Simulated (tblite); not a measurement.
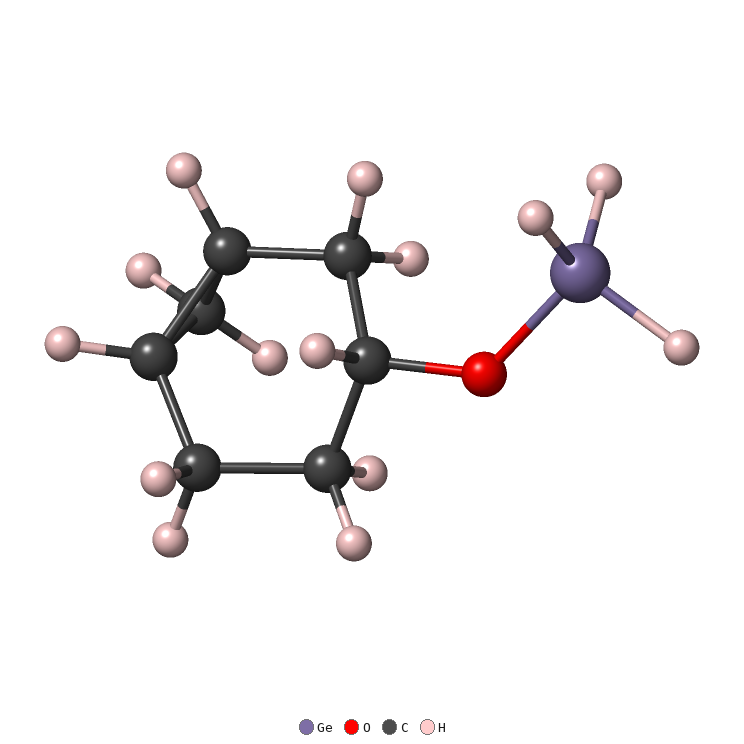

Source: calculation with tblite.

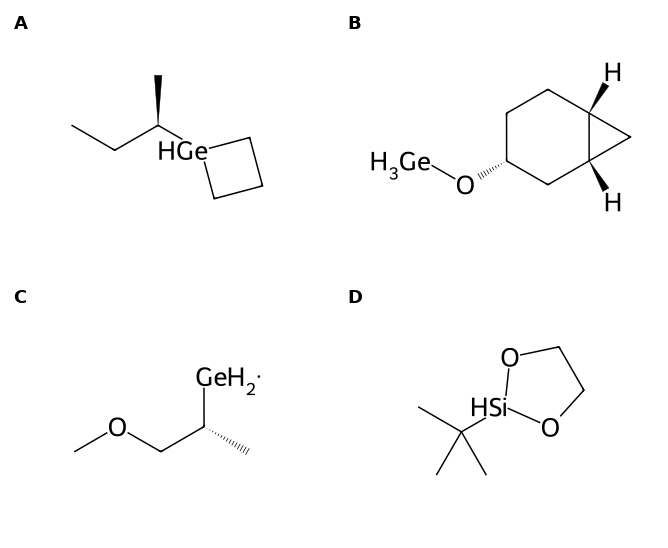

**Which structural formula matches the 3D model?**

B, `[GeH3][O][C@@H]1CC[C@@H]2C[C@@H]2C1`.

Run times: 4 timed runs behind this (inputs of 17 to 24 atoms) took 0.5 to 1.3 s of wall time each, on one thread of Arm Neoverse V1 or Arm Neoverse V2. The hosts were shared with other jobs, which can slow a run.
